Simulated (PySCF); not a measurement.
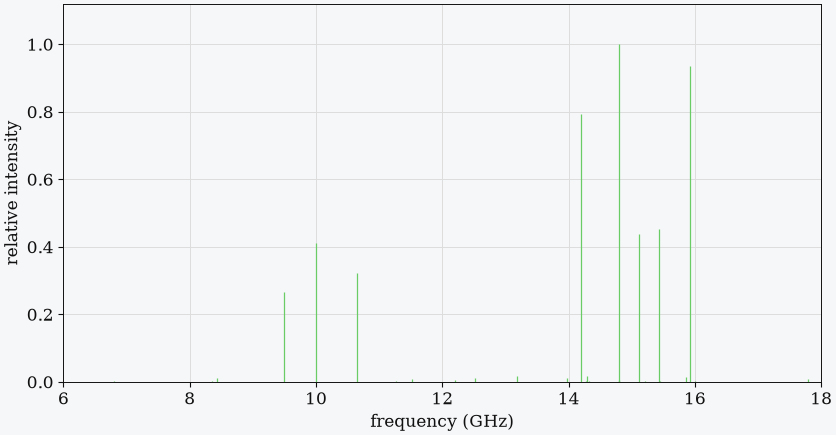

Simulated rotational absorption lines between 6 and 18 GHz at 2 K: rigid rotor with the equilibrium constants and dipole of one optimised conformer (PBE0-D3(BJ)/def2-SVP, PySCF 2.14.0), commonest isotopes; no centrifugal distortion, hyperfine structure, internal rotation or nuclear-spin weights; lines within 1 MHz of each other are summed.

> Which molecule gives this spectrum?
A. C₂H₁₀BN, SMILES [BH3-][NH+](C)C
B. C₂H₆SeSi₂, SMILES C#C[SiH2][Se][SiH3]
C. C₂H₆BFO, SMILES COCBF
D. C₂H₉AlS, SMILES C[S+](C)[AlH3-], singlet

Option D. Rotational constants A, B, C = 5.549, 2.806, 2.231 GHz, |μa|, |μb|, |μc| = 4.85, 0.01, 0.67 D.

Caveats: coarse grid, loose stop and no frequency check, small forces are noise and the end may be a saddle.

Run times: 4 timed runs behind this (PBE0-D3(BJ)/def2-SVP geometry optimisation; inputs of 11 to 14 atoms) took 25 to 87 s of wall time each, on one thread of Arm Neoverse V1 or Arm Neoverse V2. The hosts were shared, so the times are rough.
